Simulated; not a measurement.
## Single-point calculation of SiH2 (charge −1)

System: SiH2, charge −1, multiplicity 2.
Method: BLYP/def2-TZVPP, UKS.

The geometry was optimised with PBE0/def2-SVP.

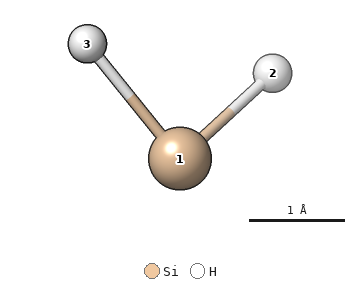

The structure as given in the input (ball-and-stick view, seen at a tilt; atoms are numbered from 1 in the order of the input).

**Input file**
```yaml
basis:
  gaussian: {orbitals: def2-TZVPP}
crystal:
  periodic: [false, false, false]
  atoms:
    - {symbol: Si, position_ang: [0.558370, -0.071016, -0.312192]}
    - {symbol: H, position_ang: [0.410398, 0.633033, 1.079163]}
    - {symbol: H, position_ang: [-0.670268, 0.721783, -0.873771]}
total_charge: -1
magnetization: {spin_polarized: true, initial_magnetization: 1}
hamiltonian: {xc: {name: BLYP}}
```

Run as:
```bash
dft run job.yaml --threads 1 --pin off --max-ram 3480MiB --events-out events.jsonl --progress --plain --runs-dir runs
```

**The program's output**
```
Functional definition: BLYP
  name "BLYP"
  parameter beta = 0.0042
  parameter a = 0.04918
  parameter b = 0.132
  parameter c = 0.2533
  parameter d = 0.349
  exchange = b88_x(beta = beta)
  correlation = lyp_c(a = a, b = b, c = c, d = d)
406 factors; their error is unknown
mean field evaluation 1: about -7908.5025 eV, gradient 7.7e0 eV
mean field evaluation 2: about -7908.5720 eV, gradient 6.7e0 eV
mean field evaluation 4: about -7908.8661 eV, gradient 1.5e-1 eV
mean field evaluation 8: about -7908.8494 eV, gradient 3.3e-2 eV
mean field -7908.84945654 eV, -290.6448567170 hartree, gradient 4.4e-5 eV, S^2 0.754219; 0 other end points of the search recorded, 0 dependent functions left out
reference -7908.84972622 eV, -290.6448666278 hartree; 9, 8 occupied and 61, 62 virtual orbitals, 406 factors
Total energy: -7908.84972622 eV, -290.6448666278 hartree
```

**Summary**

```tsv
quantity	value
outcome	converged
total energy	−290.644867 hartree
basis functions	70
⟨S²⟩	0.754
SCF solution under orbital rotations	stable
hardware	1 thread of Arm Neoverse V2, 24 GiB of memory available, shared host
wall time	0.78 s
peak memory	0.092 GiB
```
